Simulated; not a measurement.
# A CaO/NaF heterostructure: alignment and tunnelling, part 2 of 5

Is the second crystal in CaO/NaF a barrier for electrons, for holes, or both? The lead is CaO rock salt(001) and the layer set into it NaF rock salt(001), on a common net of side 3.323 Å (-2.7 % and +0.0 % against typed lattice constants near PBE's). Layer spacings come from each crystal relaxed along the normal on that net, and the joins take the mean spacing. The first steps treat the bulk crystals alone.

PBE DFT, plane waves, PAW files (the session's first sound run).

So far. Step 3 (Band edges, strain -0.0001, crystal NaF rock salt(001)): The searched edges give 6.09 eV, as on the mesh.

## (5) Band edges, strain -0.027, crystal CaO rock salt(001)

The band edges of the next crystal.

Input file input.yaml:

```yaml
crystal:
  lattice:
    - [3.323, 0.0, 0.0]
    - [0.0, 3.323, 0.0]
    - [0.0, 0.0, 4.9118032552]
  atoms:
    - { symbol: O, position: [0.0, 0.0, 0.0] }
    - { symbol: Ca, position: [0.5, 0.5, 0.0] }
    - { symbol: O, position: [0.5, 0.5, 0.5] }
    - { symbol: Ca, position: [0.0, 0.0, 0.5] }
kpoints:
  mp_grid: { grid: [8, 8, 6] }
  band_path: { path: [VBM, CBM], npoints: 24 }
scf:
  occupations: { method: fixed }
  max_iter: 120
hamiltonian:
  xc: pbe
output:
  eigenvalues: true
checkpoint:
  write: CaO.run
  compress: false
  write_wavefunctions: false
```

Launch:

```console
> dft run input.yaml --threads 4 --pin off --max-ram 10240MiB --backend cpu --events-out ev --progress --plain --runs-dir out
```

Numbers of over 12 decimals in the logs are rounded to 6 here.

Output:

```text
[...]
Crystal: 4 atoms, lattice volume = 54.238 Å³
Basis set: ecut = 420 eV, 1073 PW (Γ)
Bands: 20, of which v1, the nominal top of the filled ones, is band 16 counted from 1 (15 counted from 0)
Symmetry: 32 space group operations
[...]
k-points: 60 of 384
[...]
SCF iter   1: F=—  HF=-4775.379540 eV  |F-HF|=—  |Δ(HF+E_count)|=         —  Δρ=7.26e-4  dr2=1.32e-4  ethr=1.77e-3  ⟨swp⟩=4.0  Hψ=5474  notcnv=0  defer=80
[...]
SCF iter   8: F=-4775.379509 eV  HF=-4775.379509 eV  |F-HF|=1.32e-8  |Δ(HF+E_count)|=   2.24e-8  Δρ=4.97e-6  dr2=1.50e-8  ethr=3.13e-10  ⟨swp⟩=4.7  Hψ=3996  notcnv=0
SCF 1 converged in 8 iterations: F = -4775.379509 eV  dr2 = 1.50e-8
[...]
SCF converged after 8 iterations
Free energy (F): -4775.379509 eV
[...]
Internal energy: -4775.379509 eV  (E = F + TS)
E sigma→0 (E₀):  -4775.379509 eV
Fermi energy:    7.991751 eV
[...]
--- Band table (eV; the first three rows and the last of 60) ---
  k-point 0: bands = [... 12 lower, 7.6644, 7.8840, 7.9918, 7.9918, 11.6991, 12.8007, 14.0550, 14.3668]
  k-point 1: bands = [... 12 lower, 7.6677, 7.6677, 7.9448, 7.9448, 11.8166, 13.2843, 13.8313, 14.6079]
  k-point 2: bands = [... 12 lower, 7.6878, 7.6878, 7.8405, 7.8405, 12.1571, 13.2935, 14.1849, 15.2503]
  k-point 59: bands = [... 12 lower, 6.9933, 6.9933, 6.9933, 6.9933, 14.1446, 14.1446, 14.1446, 14.1446]
```

Run time: 1.9 s. Hardware: 4 threads of Intel Xeon 6975P-C (Granite Rapids), shared host; peak memory 0.4 GiB; 6.2 s of CPU time.

This step gave:

| Quantity | Value |
| --- | --- |
| free energy | -4775.3795 eV |
| gap on the k-mesh | 3.577 eV |
| gap on path | 3.577 eV, by band count; negative where bands overlap |
| edge places on path | 0, 1.337 1/A along the path |

Electronic bands along the path, in eV, zero at the Fermi level (highest filled level under fixed occupations); v1 is the highest filled band, c1 the lowest empty one:

```
point     v4     v3     v2     v1    c1    c2    c3    c4
  VBM  -0.33  -0.11   0.00   0.00  3.71  4.81  6.06  6.38
  CBM  -0.49  -0.49  -0.39  -0.39  3.58  3.58  8.15  8.15
```

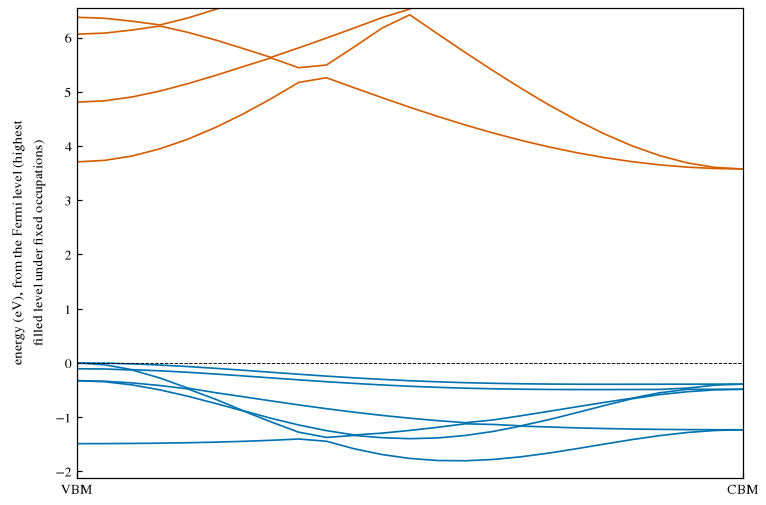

Electronic bands along the path; lines of filled and empty bands in two colours.

The searched edges give 3.58 eV, as on the mesh.

## (6) Transmission through the layer, stack CaO 8 / NaF 2, barrier thickness 4.75 Å

This step: PBE DFT, plane waves, PAW files; ballistic transmission by layer matching, the first crystal as both leads.

System of this step: CaO (8) / NaF (2). The cell holds 20 atoms: 8 O, 8 Ca, 2 F and 2 Na. Cell: a = 3.323 Å, b = 3.323 Å, c = 24.348 Å, α = 90.0°, β = 90.0°, γ = 90.0°. Regions: 0: CaO, 16 atoms (8 O and 8 Ca); 1: NaF, 4 atoms (2 F and 2 Na). The structure's axis is c.

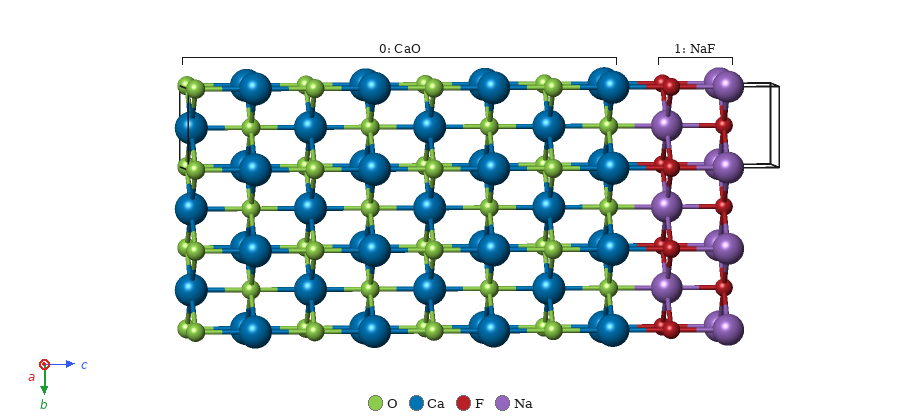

The cell of this step (oxygen green, calcium blue, fluorine red, sodium purple). 1×3×1 cells are drawn. Some periodic images of atoms are drawn too.

The layer is set into the first crystal, whose middle serves as both leads. T(E) is solved over a window about the lead's gap, at the wavevectors (0, 0) and (0.5, 0.5).

Input file input.yaml:

```yaml
crystal:
  lattice:
    - [3.323, 0.0, 0.0]
    - [0.0, 3.323, 0.0]
    - [0.0, 0.0, 24.3476108534]
  atoms:
    - { symbol: O, position: [0.0, 0.0, 0.0] }
    - { symbol: Ca, position: [0.5, 0.5, 0.0] }
    - { symbol: O, position: [0.5, 0.5, 0.1008682799] }
    - { symbol: Ca, position: [0.0, 0.0, 0.1008682799] }
    - { symbol: O, position: [0.0, 0.0, 0.2017365599] }
    - { symbol: Ca, position: [0.5, 0.5, 0.2017365599] }
    - { symbol: O, position: [0.5, 0.5, 0.3026048398] }
    - { symbol: Ca, position: [0.0, 0.0, 0.3026048398] }
    - { symbol: O, position: [0.0, 0.0, 0.4034731198] }
    - { symbol: Ca, position: [0.5, 0.5, 0.4034731198] }
    - { symbol: O, position: [0.5, 0.5, 0.5043413997] }
    - { symbol: Ca, position: [0.0, 0.0, 0.5043413997] }
    - { symbol: O, position: [0.0, 0.0, 0.6052096797] }
    - { symbol: Ca, position: [0.5, 0.5, 0.6052096797] }
    - { symbol: O, position: [0.5, 0.5, 0.7060779596] }
    - { symbol: Ca, position: [0.0, 0.0, 0.7060779596] }
    - { symbol: F, position: [0.0, 0.0, 0.8047755397] }
    - { symbol: Na, position: [0.5, 0.5, 0.8047755397] }
    - { symbol: F, position: [0.5, 0.5, 0.9013024199] }
    - { symbol: Na, position: [0.0, 0.0, 0.9013024199] }
kpoints:
  mp_grid: { grid: [8, 8, 1] }
scf:
  occupations: { method: fixed }
  max_iter: 120
hamiltonian:
  xc: pbe
output:
  eigenvalues: true
  transmission:
    leads: [[6, 8]]
    kpoints: [[0.0, 0.0], [0.5, 0.5]]
    e_range: [-1.5, 5.6]
    de: 0.09
  write_potential: true
  write_density: true
  volumetric_format: npy
```

Output:

```text
[...]
Crystal: 20 atoms, lattice volume = 268.854 Å³
Basis set: ecut = 420 eV, 5313 PW (Γ)
Bands: 100, of which v1, the nominal top of the filled ones, is band 80 counted from 1 (79 counted from 0)
Symmetry: 16 space group operations
[...]
k-points: 15 of 64
[...]
SCF iter   1: F=—  HF=-23696.219113 eV  |F-HF|=—  |Δ(HF+E_count)|=         —  Δρ=9.10e-4  dr2=1.57e-2  ethr=1.77e-3  ⟨swp⟩=5.3  Hψ=5540  notcnv=0  defer=256
[...]
SCF iter   9: F=-23696.216317 eV  HF=-23696.216317 eV  |F-HF|=6.91e-11  |Δ(HF+E_count)|=   2.52e-8  Δρ=1.53e-6  dr2=5.45e-9  ethr=6.25e-11  ⟨swp⟩=2.0  Hψ=2610  notcnv=0
the search or the solves at the SCF's close seem to have found levels that the self-consistency loop had missed (the run counts 1). By its estimate they hold under 1e-12 electrons; where the run keeps them, the occupations were computed again with them
SCF 1 converged in 9 iterations: F = -23696.216317 eV  dr2 = 5.45e-9
[...]
transmission: 12 of 80 steps passed
transmission: 20 of 80 steps passed
[...]
transmission: 80 of 80 steps passed
SCF converged after 9 iterations
Free energy (F): -23696.216317 eV
[...]
Internal energy: -23696.216317 eV  (E = F + TS)
E sigma→0 (E₀):  -23696.216317 eV
Fermi energy:    7.232070 eV
[...]
--- Band table (eV; the first three rows and the last of 15) ---
  k-point 0: bands = [... 76 lower, 7.2120, 7.2120, 7.2321, 7.2321, 10.8686, 10.9871, 11.1406, 11.3828, ... 16 higher]
  k-point 1: bands = [... 76 lower, 6.9622, 6.9702, 7.0205, 7.0356, 11.1844, 11.4450, 11.5866, 11.8089, ... 16 higher]
  k-point 2: bands = [... 76 lower, 6.5678, 6.6032, 6.6095, 6.7424, 11.9773, 12.5541, 12.6677, 12.8422, ... 16 higher]
  k-point 14: bands = [... 76 lower, 6.7088, 6.7088, 6.8024, 6.8024, 10.9519, 10.9519, 11.3715, 11.3715, ... 16 higher]
--- Transmission ---
  basis      : 97 plane waves across, 40 finite elements along
  points     : 2, as listed
  energies   : 79 from -1.500000 to 5.520000 eV about the Fermi level, 0.090000 eV apart; the leads are filled to 1.818273 eV, and channels, transmission and decay are at 1.830000 eV
  crystal 0  : O1Ca1, at the sites [6, 8], period 2.4559 Å, over 19.65 Å; its Hamiltonian steps by up to 1.0 meV
    offset         : up to 0.0000 Å between an atom of the period and one for which it stands
    channels       : 0.000000e0 a spin
    conductance    : none, the energies end too early or step too widely for 300 K: set another output.transmission.e_range or a lower de, or, where they end at an eighth of basis.ecutwfc, a higher one
    slowest decay  : 0.2983 /Å at (0.0000, 0.0000)
  junction   : crystal 0 to crystal 0, 8.82 to 30.71 Å
    transmission   : 0.000000e0 a spin
[...]
```

Run time: 11 s. Hardware: 4 threads; peak memory 1 GiB.

Numbers from this step:

```yaml
free_energy: -23696.2163 eV
fermi_energy: 7.232 eV
gap_on_the_k_mesh: 3.637 eV
potential_step_in_the_lower_lead: 1 meV
slowest_decay_in_the_lead_at_its_filling_level: 0.2983 Å⁻¹
```

One spin. Table of transmission, mean over the listed wavevectors by energy, zero at the highest filled level on the SCF mesh:

```
energy (eV)  transmission, mean over the listed wavevectors
     -1.500                                         0.00521
     -0.960                                          0.0232
     -0.510                                          0.0173
      0.030                                               0
      0.480                                               0
      1.020                                               0
      1.470                                               0
      2.010                                               0
      2.460                                               0
      3.000                                               0
      3.540                                               0
      3.990                                          2.2e-4
      4.530                                          4.1e-4
      4.980                                           0.496
      5.070                                           0.500
      5.520                                           0.472
```

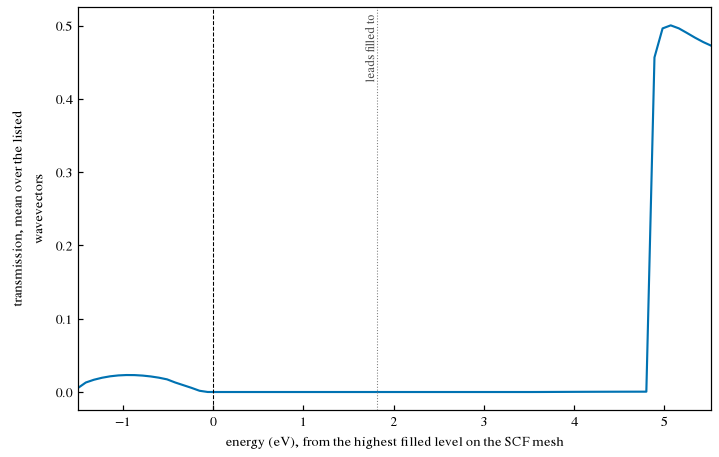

Transmission, mean over the listed wavevectors, plotted against energy.

Lower lead, k parallel (0, 0); values up to 1.5 1/Å, a degenerate pair printed once or twice; energies at which all values exceed this have no row. Table of Im kz of the slowest decaying states by energy, zero at the highest filled level on the SCF mesh:

```
energy (eV)  decay 1 (Å⁻¹)  decay 2 (Å⁻¹)  decay 3 (Å⁻¹)  decay 4 (Å⁻¹)
      -0.96          0.363          0.818           1.24              -
       0.03          0.112          0.173          0.507          0.820
       1.02          0.264          0.571          0.605          0.959
       2.01          0.301          0.603          0.652          0.774
       3.00          0.290          0.509          0.617          0.632
       3.99          0.226          0.571          0.616          0.986
       4.98          0.464          0.601          0.812           1.09
```

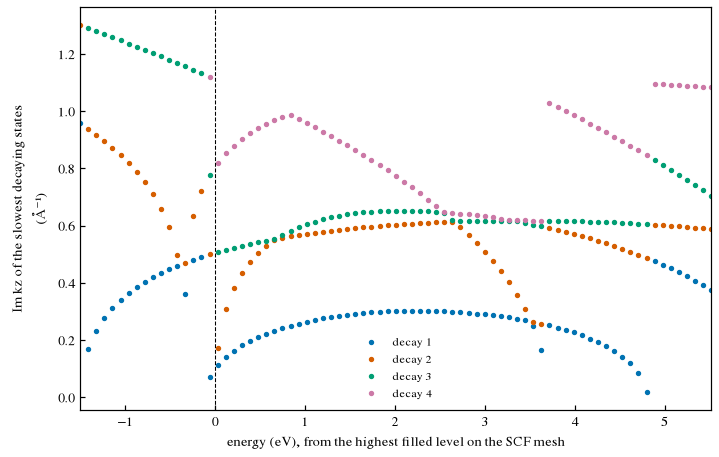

Im kz of the slowest decaying states against energy.

Lower lead, k parallel (0, 0). Table of Re kz of states that move upwards by energy, zero at the highest filled level on the SCF mesh:

```
energy (eV)  channel 1 (Å⁻¹)  channel 2 (Å⁻¹)  channel 3 (Å⁻¹)
     -1.500           -0.515             1.24                -
     -0.960           -0.336                -                -
     -0.510           -0.207                -                -
      0.030                -                -                -
      0.480                -                -                -
      1.020                -                -                -
      1.470                -                -                -
      2.010                -                -                -
      2.460                -                -                -
      3.000                -                -                -
      3.540                -                -                -
      3.990           -0.944                -                -
      4.530           -0.696                -                -
      4.980           -0.535            0.122                -
      5.520           -0.346            0.270                -
```

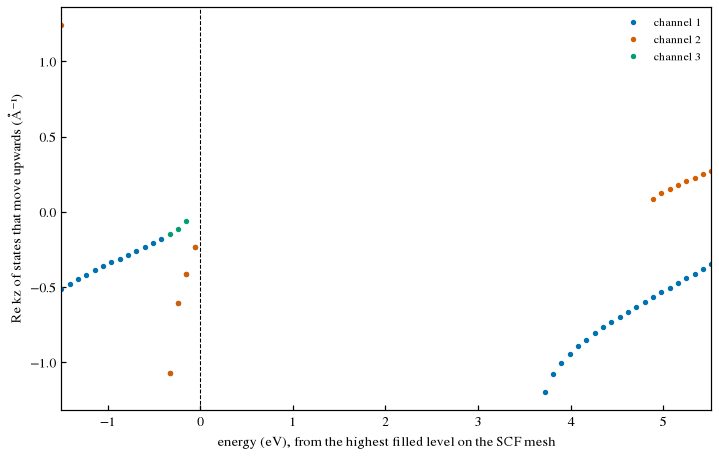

Re kz of states that move upwards against energy.

Lower lead, k parallel (0.5, 0.5); values up to 1.5 1/Å, a degenerate pair printed once or twice; energies at which all values exceed this have no row. Im kz of the slowest decaying states against energy, zero at the highest filled level on the SCF mesh:

```
energy (eV)  decay 1 (Å⁻¹)  decay 2 (Å⁻¹)  decay 3 (Å⁻¹)
     -1.500          0.221          0.700              -
     -0.960          0.937              -              -
     -0.510           1.05              -              -
      0.030          0.283          0.313           1.12
      0.480          0.357          0.384           1.15
      1.020          0.409          0.410           1.18
      1.470          0.404          0.439           1.20
      2.010          0.374          0.462           1.22
      2.460          0.331          0.474           1.22
      3.000          0.249          0.482           1.23
      3.540         0.0612          0.483           1.23
      3.990          0.480           1.22              -
      4.530          0.471           1.22              -
      4.980          0.459           1.21           1.47
      5.520          0.440           1.20           1.39
```

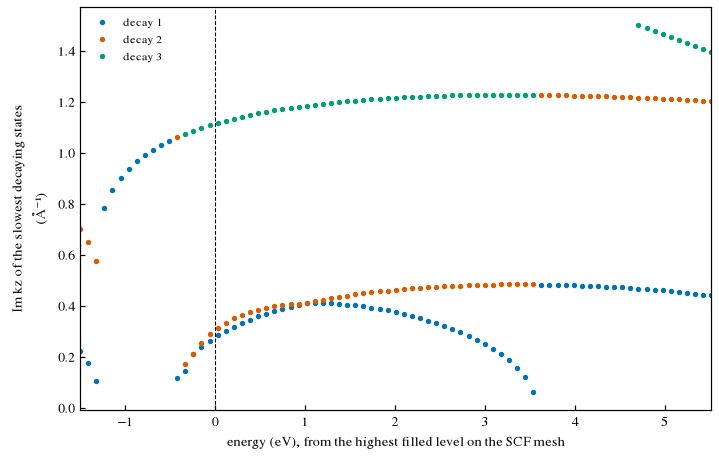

Im kz of the slowest decaying states, plotted against energy.

At the listed wavevectors the lead's channels close after -0.06 eV and open again at +3.63 eV (grid energies). At +3.83 eV, 0.2 eV over the upper of these grid energies, the mean transmission is 1.4e-4, and at -0.26 eV it is 0.0065. In the worse lead the potential repeats within 1 meV, which the program lets pass.

(Part 2 of 5 ends here.)

[Logs are printed without paths, hosts, clocks, repeated set-up lines and the standing remarks that a program may print on its own settings, such as how far it seeks lower states.]

[Hosts, paths, dates, database ids (printed as entryN), source tags and the programs' standing remarks are cut or masked in the printed files.]
